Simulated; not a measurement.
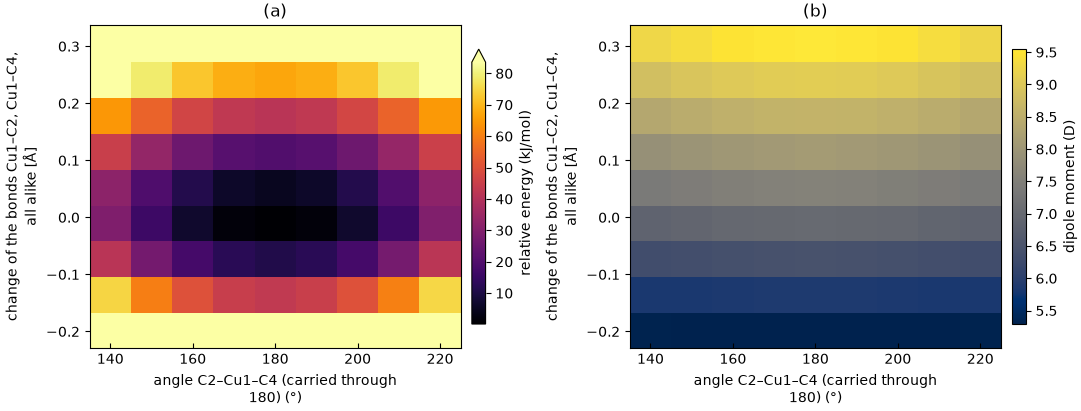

Cu(CO)(CN) (C2CuNO). 
- The first coordinate is: angle C2–Cu1–C4 (carried through 180); the second: change of the bonds Cu1–C2, Cu1–C4, all alike.
- Nothing is relaxed (all other coordinates rigid).
- Grid: 9 × 9 points.
- Points are written as (first, second).
- Energies: kJ/mol, counted from the relaxed molecule at the same level.
- These are results of RHF-MP2, frozen core/def2-TZVP, not measurements.

Panel (a) is the energy and panel (b) the computed dipole moment on the same grid.

Drawn: one coloured cell a grid point, one colour for all values above the top of the scale.

> How does the dipole moment vary over the map, and what is it at the lowest grid point?

Leaving out the highest fifth of the energies, it runs from 5.82 D at (210°, −0.135 Å) to 9.55 D at (180°, 0.306 Å). At the lowest grid point, (180°, −0.009 Å), it is 7.01 D.

The MP2/def2-TZVP run behind this (5 atoms in its input) took 40 min of wall time on one thread of Arm Neoverse N1. The host was shared with other jobs. The program was a development build.
